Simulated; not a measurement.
Molecular dynamics, with input and output: CH₁₀O₂Si₃ (part 1 of 3)

- system: CH₁₀O₂Si₃
- method: RKS PBE0-D4/STO-3G

It belongs to a series of runs on one base structure; here: dynamics from the last frame of an earlier run. Figures and captions count atoms from 1; the log counts them from 0 in places.

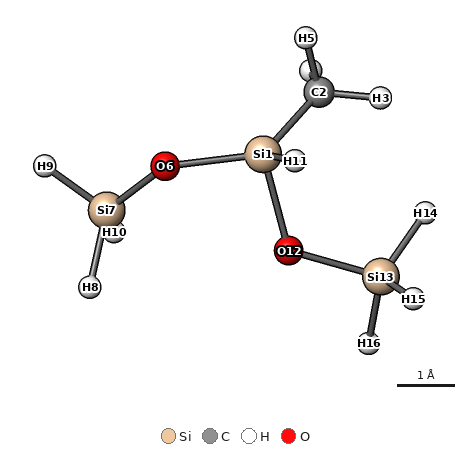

The starting structure (ball-and-stick view, seen on its broad side; atoms are numbered from 1 in the order of the input).

### Input file
```yaml
crystal:
  periodic: [false, false, false]
  atoms:
    - { symbol: Si, position_ang: [0.029257, -0.001741, 0.025844] }
    - { symbol: C, position_ang: [-0.191486, 0.050153, 1.795992] }
    - { symbol: H, position_ang: [-1.182588, -0.183889, 2.198009] }
    - { symbol: H, position_ang: [0.477679, -0.282975, 2.620214] }
    - { symbol: H, position_ang: [-0.091548, 1.206614, 1.902212] }
    - { symbol: O, position_ang: [1.464012, 0.195886, -0.964847] }
    - { symbol: Si, position_ang: [2.723309, -0.900083, -1.243521] }
    - { symbol: H, position_ang: [2.520892, -1.585163, -2.540548] }
    - { symbol: H, position_ang: [3.681935, 0.085101, -1.45469] }
    - { symbol: H, position_ang: [3.064771, -1.924973, -0.699507] }
    - { symbol: H, position_ang: [-1.152795, 0.735452, -0.717813] }
    - { symbol: O, position_ang: [-0.393312, -1.763014, -0.446829] }
    - { symbol: Si, position_ang: [-1.733741, -2.630512, 0.253978] }
    - { symbol: H, position_ang: [-1.962831, -2.25585, 1.676906] }
    - { symbol: H, position_ang: [-2.87027, -2.248755, -0.51478] }
    - { symbol: H, position_ang: [-1.340722, -4.063159, -0.013047] }
basis:
  gaussian: { orbitals: STO-3G }
hamiltonian:
  xc: pbe0
  dispersion: d4
md:
  timestep: 0.5
  n_steps: 250
  ensemble: nve
  temperature: 500.0
  initial_velocities: maxwell_boltzmann
  seed: 271995
```

Launched with:
```bash
dft run input.yaml --threads 1 --pin off --max-ram 2048MiB --backend cpu --events-out ev --progress --plain --runs-dir out
```

### The program's output
```
Engine: dft, x86_64-unknown-linux-gnu
Functional definition: PBE0
  parameter a = 0.25
  parameter kappa = 0.804
  parameter beta = 0.06672455060314922
  exchange = (1 - a)*pbe_x(kappa = kappa, mu = beta*pi^2/3) + a*exact_x
  correlation = pbe_c(beta = beta)
711 factors; integrals over basis functions are off by at most 1.2e-5 eV
mean field evaluation 1: about -28561.5820 eV, gradient 4.0e1 eV
mean field evaluation 2: about -28554.5644 eV, gradient 6.6e1 eV
mean field evaluation 4: about -28567.2510 eV, gradient 2.9e0 eV
mean field evaluation 8: about -28567.2355 eV, gradient 1.7e-2 eV
mean field -28567.23547521 eV, -1049.8265401464 hartree, gradient 3.8e-5 eV, S^2 0.000000; 0 other end points of the search recorded, 0 dependent functions left out
the calculation of the forces begins
reference -28567.23549715 eV, -1049.8265409524 hartree; 37, 37 occupied and 15, 15 virtual orbitals, 711 factors
md step     0: t =     0.00 fs  T =   500.0 K  F+E_penalty+E_count = -28567.58509024 eV  E_kin = 0.904820 eV  conserved = -28566.68027025 eV  (23 SCF iters)
these checks for a lower state are left out or cut short: starts, cluster_reference, orbital_swaps, neighbouring_geometries, increment
711 factors; integrals over basis functions are off by at most 1.2e-5 eV
mean field evaluation 16: about -28567.1875 eV, gradient 2.3e-3 eV
mean field -28567.14605617 eV, -1049.8232540572 hartree, gradient 2.2e-5 eV, S^2 0.000000; 0 other end points of the search recorded, 0 dependent functions left out
the calculation of the forces begins
reference -28567.14607812 eV, -1049.8232548639 hartree; 37, 37 occupied and 15, 15 virtual orbitals, 711 factors
md step     1: t =     0.50 fs  T =   450.3 K  F+E_penalty+E_count = -28567.49590706 eV  E_kin = 0.814922 eV  conserved = -28566.68098544 eV  (27 SCF iters, 3 dispersion substeps)
[... from here on the SCF iterations and repeated set-up lines of each step are left out, up to the last step ...]
md step     2: t =     1.00 fs  T =   545.5 K  F+E_penalty+E_count = -28567.67679404 eV  E_kin = 0.987157 eV  conserved = -28566.68963739 eV  (27 SCF iters, 3 dispersion substeps)
md step     3: t =     1.50 fs  T =   717.3 K  F+E_penalty+E_count = -28567.99664146 eV  E_kin = 1.298085 eV  conserved = -28566.69855678 eV  (28 SCF iters, 3 dispersion substeps)
md step     4: t =     2.00 fs  T =   888.7 K  F+E_penalty+E_count = -28568.31096576 eV  E_kin = 1.608154 eV  conserved = -28566.70281144 eV  (28 SCF iters, 3 dispersion substeps)
md step     5: t =     2.50 fs  T =  1014.4 K  F+E_penalty+E_count = -28568.53849246 eV  E_kin = 1.835764 eV  conserved = -28566.70272800 eV  (27 SCF iters, 3 dispersion substeps)
md step     6: t =     3.00 fs  T =  1085.1 K  F+E_penalty+E_count = -28568.66424612 eV  E_kin = 1.963654 eV  conserved = -28566.70059179 eV  (27 SCF iters, 3 dispersion substeps)
md step     7: t =     3.50 fs  T =  1111.4 K  F+E_penalty+E_count = -28568.70934997 eV  E_kin = 2.011242 eV  conserved = -28566.69810844 eV  (27 SCF iters, 3 dispersion substeps)
md step     8: t =     4.00 fs  T =  1110.2 K  F+E_penalty+E_count = -28568.70516413 eV  E_kin = 2.009092 eV  conserved = -28566.69607200 eV  (26 SCF iters, 3 dispersion substeps)
md step     9: t =     4.50 fs  T =  1096.9 K  F+E_penalty+E_count = -28568.67980520 eV  E_kin = 1.984999 eV  conserved = -28566.69480610 eV  (27 SCF iters, 3 dispersion substeps)
md step    10: t =     5.00 fs  T =  1081.8 K  F+E_penalty+E_count = -28568.65194535 eV  E_kin = 1.957578 eV  conserved = -28566.69436695 eV  (27 SCF iters, 3 dispersion substeps)
md step    11: t =     5.50 fs  T =  1068.7 K  F+E_penalty+E_count = -28568.62844486 eV  E_kin = 1.934025 eV  conserved = -28566.69441991 eV  (27 SCF iters, 3 dispersion substeps)
md step    12: t =     6.00 fs  T =  1057.7 K  F+E_penalty+E_count = -28568.60840860 eV  E_kin = 1.914121 eV  conserved = -28566.69428792 eV  (27 SCF iters, 3 dispersion substeps)
md step    13: t =     6.50 fs  T =  1050.3 K  F+E_penalty+E_count = -28568.59421149 eV  E_kin = 1.900749 eV  conserved = -28566.69346204 eV  (27 SCF iters, 3 dispersion substeps)
md step    14: t =     7.00 fs  T =  1053.9 K  F+E_penalty+E_count = -28568.59929598 eV  E_kin = 1.907263 eV  conserved = -28566.69203318 eV  (27 SCF iters, 3 dispersion substeps)
md step    15: t =     7.50 fs  T =  1080.4 K  F+E_penalty+E_count = -28568.64576648 eV  E_kin = 1.955073 eV  conserved = -28566.69069313 eV  (27 SCF iters, 3 dispersion substeps)
md step    16: t =     8.00 fs  T =  1140.3 K  F+E_penalty+E_count = -28568.75371568 eV  E_kin = 2.063452 eV  conserved = -28566.69026355 eV  (27 SCF iters, 3 dispersion substeps)
md step    17: t =     8.50 fs  T =  1236.9 K  F+E_penalty+E_count = -28568.92951995 eV  E_kin = 2.238434 eV  conserved = -28566.69108626 eV  (24 SCF iters, 3 dispersion substeps)
md step    18: t =     9.00 fs  T =  1364.2 K  F+E_penalty+E_count = -28569.16152428 eV  E_kin = 2.468634 eV  conserved = -28566.69289077 eV  (27 SCF iters, 3 dispersion substeps)
md step    19: t =     9.50 fs  T =  1507.8 K  F+E_penalty+E_count = -28569.42377564 eV  E_kin = 2.728530 eV  conserved = -28566.69524568 eV  (26 SCF iters, 3 dispersion substeps)
md step    20: t =    10.00 fs  T =  1648.1 K  F+E_penalty+E_count = -28569.68050844 eV  E_kin = 2.982555 eV  conserved = -28566.69795351 eV  (27 SCF iters, 3 dispersion substeps)
md step    21: t =    10.50 fs  T =  1761.8 K  F+E_penalty+E_count = -28569.88923367 eV  E_kin = 3.188186 eV  conserved = -28566.70104756 eV  (27 SCF iters, 3 dispersion substeps)
md step    22: t =    11.00 fs  T =  1822.7 K  F+E_penalty+E_count = -28570.00285708 eV  E_kin = 3.298358 eV  conserved = -28566.70449870 eV  (26 SCF iters, 3 dispersion substeps)
md step    23: t =    11.50 fs  T =  1804.1 K  F+E_penalty+E_count = -28569.97235271 eV  E_kin = 3.264713 eV  conserved = -28566.70764007 eV  (27 SCF iters, 3 dispersion substeps)
md step    24: t =    12.00 fs  T =  1685.3 K  F+E_penalty+E_count = -28569.75840914 eV  E_kin = 3.049722 eV  conserved = -28566.70868734 eV  (27 SCF iters, 3 dispersion substeps)
md step    25: t =    12.50 fs  T =  1466.3 K  F+E_penalty+E_count = -28569.35859733 eV  E_kin = 2.653517 eV  conserved = -28566.70508043 eV  (27 SCF iters, 3 dispersion substeps)
md step    26: t =    13.00 fs  T =  1186.2 K  F+E_penalty+E_count = -28568.84241392 eV  E_kin = 2.146603 eV  conserved = -28566.69581081 eV  (27 SCF iters, 3 dispersion substeps)
md step    27: t =    13.50 fs  T =   925.5 K  F+E_penalty+E_count = -28568.35959570 eV  E_kin = 1.674872 eV  conserved = -28566.68472333 eV  (27 SCF iters, 3 dispersion substeps)
md step    28: t =    14.00 fs  T =   773.4 K  F+E_penalty+E_count = -28568.07901466 eV  E_kin = 1.399530 eV  conserved = -28566.67948418 eV  (27 SCF iters, 3 dispersion substeps)
md step    29: t =    14.50 fs  T =   771.2 K  F+E_penalty+E_count = -28568.07936013 eV  E_kin = 1.395552 eV  conserved = -28566.68380854 eV  (27 SCF iters, 3 dispersion substeps)
md step    30: t =    15.00 fs  T =   886.4 K  F+E_penalty+E_count = -28568.29717770 eV  E_kin = 1.604012 eV  conserved = -28566.69316594 eV  (26 SCF iters, 3 dispersion substeps)
md step    31: t =    15.50 fs  T =  1043.1 K  F+E_penalty+E_count = -28568.58843122 eV  E_kin = 1.887685 eV  conserved = -28566.70074657 eV  (27 SCF iters, 3 dispersion substeps)
md step    32: t =    16.00 fs  T =  1173.2 K  F+E_penalty+E_count = -28568.82691189 eV  E_kin = 2.123141 eV  conserved = -28566.70377059 eV  (27 SCF iters, 3 dispersion substeps)
md step    33: t =    16.50 fs  T =  1242.3 K  F+E_penalty+E_count = -28568.95122057 eV  E_kin = 2.248025 eV  conserved = -28566.70319528 eV  (26 SCF iters, 3 dispersion substeps)
md step    34: t =    17.00 fs  T =  1246.5 K  F+E_penalty+E_count = -28568.95659531 eV  E_kin = 2.255628 eV  conserved = -28566.70096768 eV  (26 SCF iters, 3 dispersion substeps)
md step    35: t =    17.50 fs  T =  1199.0 K  F+E_penalty+E_count = -28568.86826078 eV  E_kin = 2.169769 eV  conserved = -28566.69849142 eV  (24 SCF iters, 3 dispersion substeps)
md step    36: t =    18.00 fs  T =  1118.3 K  F+E_penalty+E_count = -28568.72014048 eV  E_kin = 2.023754 eV  conserved = -28566.69638695 eV  (27 SCF iters, 3 dispersion substeps)
md step    37: t =    18.50 fs  T =  1022.1 K  F+E_penalty+E_count = -28568.54436075 eV  E_kin = 1.849657 eV  conserved = -28566.69470326 eV  (27 SCF iters, 3 dispersion substeps)
md step    38: t =    19.00 fs  T =   926.1 K  F+E_penalty+E_count = -28568.36900603 eV  E_kin = 1.675835 eV  conserved = -28566.69317147 eV  (27 SCF iters, 3 dispersion substeps)
md step    39: t =    19.50 fs  T =   844.7 K  F+E_penalty+E_count = -28568.22002413 eV  E_kin = 1.528527 eV  conserved = -28566.69149709 eV  (27 SCF iters, 3 dispersion substeps)
md step    40: t =    20.00 fs  T =   792.8 K  F+E_penalty+E_count = -28568.12443916 eV  E_kin = 1.434663 eV  conserved = -28566.68977653 eV  (27 SCF iters, 3 dispersion substeps)
md step    41: t =    20.50 fs  T =   785.0 K  F+E_penalty+E_count = -28568.10923185 eV  E_kin = 1.420525 eV  conserved = -28566.68870716 eV  (27 SCF iters, 3 dispersion substeps)
md step    42: t =    21.00 fs  T =   829.9 K  F+E_penalty+E_count = -28568.19093767 eV  E_kin = 1.501833 eV  conserved = -28566.68910469 eV  (27 SCF iters, 3 dispersion substeps)
md step    43: t =    21.50 fs  T =   924.2 K  F+E_penalty+E_count = -28568.36347338 eV  E_kin = 1.672392 eV  conserved = -28566.69108177 eV  (26 SCF iters, 3 dispersion substeps)
md step    44: t =    22.00 fs  T =  1051.7 K  F+E_penalty+E_count = -28568.59690645 eV  E_kin = 1.903112 eV  conserved = -28566.69379405 eV  (27 SCF iters, 3 dispersion substeps)
md step    45: t =    22.50 fs  T =  1190.6 K  F+E_penalty+E_count = -28568.85062359 eV  E_kin = 2.154552 eV  conserved = -28566.69607123 eV  (27 SCF iters, 3 dispersion substeps)
md step    46: t =    23.00 fs  T =  1322.3 K  F+E_penalty+E_count = -28569.09023838 eV  E_kin = 2.392881 eV  conserved = -28566.69735786 eV  (26 SCF iters, 3 dispersion substeps)
md step    47: t =    23.50 fs  T =  1435.0 K  F+E_penalty+E_count = -28569.29483286 eV  E_kin = 2.596849 eV  conserved = -28566.69798347 eV  (26 SCF iters, 3 dispersion substeps)
md step    48: t =    24.00 fs  T =  1521.9 K  F+E_penalty+E_count = -28569.45280731 eV  E_kin = 2.754002 eV  conserved = -28566.69880547 eV  (26 SCF iters, 3 dispersion substeps)
md step    49: t =    24.50 fs  T =  1575.2 K  F+E_penalty+E_count = -28569.55107017 eV  E_kin = 2.850590 eV  conserved = -28566.70048007 eV  (26 SCF iters, 3 dispersion substeps)
md step    50: t =    25.00 fs  T =  1582.5 K  F+E_penalty+E_count = -28569.56658875 eV  E_kin = 2.863838 eV  conserved = -28566.70275064 eV  (26 SCF iters, 3 dispersion substeps)
md step    51: t =    25.50 fs  T =  1529.0 K  F+E_penalty+E_count = -28569.47104534 eV  E_kin = 2.766858 eV  conserved = -28566.70418719 eV  (26 SCF iters, 3 dispersion substeps)
md step    52: t =    26.00 fs  T =  1408.8 K  F+E_penalty+E_count = -28569.25214324 eV  E_kin = 2.549449 eV  conserved = -28566.70269415 eV  (26 SCF iters, 3 dispersion substeps)
md step    53: t =    26.50 fs  T =  1241.1 K  F+E_penalty+E_count = -28568.94303888 eV  E_kin = 2.246015 eV  conserved = -28566.69702350 eV  (27 SCF iters, 3 dispersion substeps)
md step    54: t =    27.00 fs  T =  1076.3 K  F+E_penalty+E_count = -28568.63676048 eV  E_kin = 1.947742 eV  conserved = -28566.68901799 eV  (23 SCF iters, 3 dispersion substeps)
md step    55: t =    27.50 fs  T =   979.0 K  F+E_penalty+E_count = -28568.45548458 eV  E_kin = 1.771612 eV  conserved = -28566.68387261 eV  (26 SCF iters, 3 dispersion substeps)
md step    56: t =    28.00 fs  T =   989.3 K  F+E_penalty+E_count = -28568.47583449 eV  E_kin = 1.790240 eV  conserved = -28566.68559402 eV  (27 SCF iters, 3 dispersion substeps)
md step    57: t =    28.50 fs  T =  1094.8 K  F+E_penalty+E_count = -28568.67346817 eV  E_kin = 1.981108 eV  conserved = -28566.69236053 eV  (26 SCF iters, 3 dispersion substeps)
md step    58: t =    29.00 fs  T =  1242.6 K  F+E_penalty+E_count = -28568.94749940 eV  E_kin = 2.248607 eV  conserved = -28566.69889255 eV  (27 SCF iters, 3 dispersion substeps)
md step    59: t =    29.50 fs  T =  1377.1 K  F+E_penalty+E_count = -28569.19420135 eV  E_kin = 2.492123 eV  conserved = -28566.70207829 eV  (26 SCF iters, 3 dispersion substeps)
md step    60: t =    30.00 fs  T =  1465.9 K  F+E_penalty+E_count = -28569.35501949 eV  E_kin = 2.652737 eV  conserved = -28566.70228267 eV  (26 SCF iters, 3 dispersion substeps)
md step    61: t =    30.50 fs  T =  1500.2 K  F+E_penalty+E_count = -28569.41612671 eV  E_kin = 2.714900 eV  conserved = -28566.70122631 eV  (26 SCF iters, 3 dispersion substeps)
md step    62: t =    31.00 fs  T =  1484.2 K  F+E_penalty+E_count = -28569.38598319 eV  E_kin = 2.685842 eV  conserved = -28566.70014108 eV  (27 SCF iters, 3 dispersion substeps)
md step    63: t =    31.50 fs  T =  1424.7 K  F+E_penalty+E_count = -28569.27749165 eV  E_kin = 2.578188 eV  conserved = -28566.69930345 eV  (26 SCF iters, 3 dispersion substeps)
md step    64: t =    32.00 fs  T =  1329.0 K  F+E_penalty+E_count = -28569.10326008 eV  E_kin = 2.404972 eV  conserved = -28566.69828820 eV  (26 SCF iters, 3 dispersion substeps)
md step    65: t =    32.50 fs  T =  1207.2 K  F+E_penalty+E_count = -28568.88107498 eV  E_kin = 2.184634 eV  conserved = -28566.69644108 eV  (27 SCF iters, 3 dispersion substeps)
md step    66: t =    33.00 fs  T =  1076.8 K  F+E_penalty+E_count = -28568.64212296 eV  E_kin = 1.948634 eV  conserved = -28566.69348896 eV  (26 SCF iters, 3 dispersion substeps)
md step    67: t =    33.50 fs  T =   963.3 K  F+E_penalty+E_count = -28568.43328608 eV  E_kin = 1.743251 eV  conserved = -28566.69003542 eV  (26 SCF iters, 3 dispersion substeps)
md step    68: t =    34.00 fs  T =   895.2 K  F+E_penalty+E_count = -28568.30756518 eV  E_kin = 1.620071 eV  conserved = -28566.68749433 eV  (26 SCF iters, 3 dispersion substeps)
md step    69: t =    34.50 fs  T =   893.2 K  F+E_penalty+E_count = -28568.30350442 eV  E_kin = 1.616347 eV  conserved = -28566.68715765 eV  (26 SCF iters, 3 dispersion substeps)
md step    70: t =    35.00 fs  T =   959.9 K  F+E_penalty+E_count = -28568.42620912 eV  E_kin = 1.737081 eV  conserved = -28566.68912855 eV  (27 SCF iters, 3 dispersion substeps)
md step    71: t =    35.50 fs  T =  1079.4 K  F+E_penalty+E_count = -28568.64556175 eV  E_kin = 1.953274 eV  conserved = -28566.69228797 eV  (26 SCF iters, 3 dispersion substeps)
md step    72: t =    36.00 fs  T =  1225.2 K  F+E_penalty+E_count = -28568.91250354 eV  E_kin = 2.217222 eV  conserved = -28566.69528184 eV  (22 SCF iters, 3 dispersion substeps)
md step    73: t =    36.50 fs  T =  1371.3 K  F+E_penalty+E_count = -28569.17903708 eV  E_kin = 2.481617 eV  conserved = -28566.69742054 eV  (26 SCF iters, 3 dispersion substeps)
md step    74: t =    37.00 fs  T =  1497.7 K  F+E_penalty+E_count = -28569.40912298 eV  E_kin = 2.710335 eV  conserved = -28566.69878760 eV  (26 SCF iters, 3 dispersion substeps)
md step    75: t =    37.50 fs  T =  1591.0 K  F+E_penalty+E_count = -28569.57900967 eV  E_kin = 2.879147 eV  conserved = -28566.69986227 eV  (25 SCF iters, 3 dispersion substeps)
md step    76: t =    38.00 fs  T =  1641.5 K  F+E_penalty+E_count = -28569.67162508 eV  E_kin = 2.970559 eV  conserved = -28566.70106647 eV  (27 SCF iters, 3 dispersion substeps)
md step    77: t =    38.50 fs  T =  1640.6 K  F+E_penalty+E_count = -28569.67123392 eV  E_kin = 2.968879 eV  conserved = -28566.70235471 eV  (27 SCF iters, 3 dispersion substeps)
md step    78: t =    39.00 fs  T =  1581.5 K  F+E_penalty+E_count = -28569.56480847 eV  E_kin = 2.861936 eV  conserved = -28566.70287245 eV  (26 SCF iters, 3 dispersion substeps)
md step    79: t =    39.50 fs  T =  1466.6 K  F+E_penalty+E_count = -28569.35492799 eV  E_kin = 2.653934 eV  conserved = -28566.70099359 eV  (27 SCF iters, 3 dispersion substeps)
md step    80: t =    40.00 fs  T =  1318.9 K  F+E_penalty+E_count = -28569.08220393 eV  E_kin = 2.386675 eV  conserved = -28566.69552849 eV  (26 SCF iters, 3 dispersion substeps)
md step    81: t =    40.50 fs  T =  1188.2 K  F+E_penalty+E_count = -28568.83829103 eV  E_kin = 2.150158 eV  conserved = -28566.68813279 eV  (27 SCF iters, 3 dispersion substeps)
md step    82: t =    41.00 fs  T =  1134.5 K  F+E_penalty+E_count = -28568.73696597 eV  E_kin = 2.053027 eV  conserved = -28566.68393860 eV  (26 SCF iters, 3 dispersion substeps)
md step    83: t =    41.50 fs  T =  1189.7 K  F+E_penalty+E_count = -28568.83991951 eV  E_kin = 2.152969 eV  conserved = -28566.68695022 eV  (26 SCF iters, 3 dispersion substeps)
md step    84: t =    42.00 fs  T =  1329.9 K  F+E_penalty+E_count = -28569.10176351 eV  E_kin = 2.406720 eV  conserved = -28566.69504375 eV  (26 SCF iters, 3 dispersion substeps)
md step    85: t =    42.50 fs  T =  1490.4 K  F+E_penalty+E_count = -28569.39945687 eV  E_kin = 2.697033 eV  conserved = -28566.70242423 eV  (27 SCF iters, 3 dispersion substeps)
md step    86: t =    43.00 fs  T =  1607.3 K  F+E_penalty+E_count = -28569.61434642 eV  E_kin = 2.908713 eV  conserved = -28566.70563295 eV  (27 SCF iters, 3 dispersion substeps)
md step    87: t =    43.50 fs  T =  1647.3 K  F+E_penalty+E_count = -28569.68602791 eV  E_kin = 2.981010 eV  conserved = -28566.70501762 eV  (25 SCF iters, 3 dispersion substeps)
md step    88: t =    44.00 fs  T =  1608.1 K  F+E_penalty+E_count = -28569.61255697 eV  E_kin = 2.910045 eV  conserved = -28566.70251219 eV  (26 SCF iters, 3 dispersion substeps)
md step    89: t =    44.50 fs  T =  1505.9 K  F+E_penalty+E_count = -28569.42475524 eV  E_kin = 2.725092 eV  conserved = -28566.69966361 eV  (24 SCF iters, 3 dispersion substeps)
md step    90: t =    45.00 fs  T =  1362.8 K  F+E_penalty+E_count = -28569.16325194 eV  E_kin = 2.466170 eV  conserved = -28566.69708176 eV  (27 SCF iters, 3 dispersion substeps)
md step    91: t =    45.50 fs  T =  1201.1 K  F+E_penalty+E_count = -28568.86821722 eV  E_kin = 2.173564 eV  conserved = -28566.69465324 eV  (27 SCF iters, 3 dispersion substeps)
md step    92: t =    46.00 fs  T =  1042.9 K  F+E_penalty+E_count = -28568.57929156 eV  E_kin = 1.887196 eV  conserved = -28566.69209601 eV  (27 SCF iters, 3 dispersion substeps)
md step    93: t =    46.50 fs  T =   910.7 K  F+E_penalty+E_count = -28568.33765783 eV  E_kin = 1.648119 eV  conserved = -28566.68953835 eV  (27 SCF iters, 3 dispersion substeps)
md step    94: t =    47.00 fs  T =   826.1 K  F+E_penalty+E_count = -28568.18274198 eV  E_kin = 1.495024 eV  conserved = -28566.68771794 eV  (27 SCF iters, 3 dispersion substeps)
md step    95: t =    47.50 fs  T =   803.5 K  F+E_penalty+E_count = -28568.14161196 eV  E_kin = 1.454118 eV  conserved = -28566.68749376 eV  (27 SCF iters, 3 dispersion substeps)
md step    96: t =    48.00 fs  T =   844.4 K  F+E_penalty+E_count = -28568.21702919 eV  E_kin = 1.528002 eV  conserved = -28566.68902702 eV  (27 SCF iters, 3 dispersion substeps)
```

Timing: the PBE0-D4/STO-3G dynamics run behind this (16 atoms in its input) took 10 min on one thread of Intel Xeon 6975P-C (Granite Rapids), with a peak memory of 0.16 GiB. The host was shared, and the program was a development build.
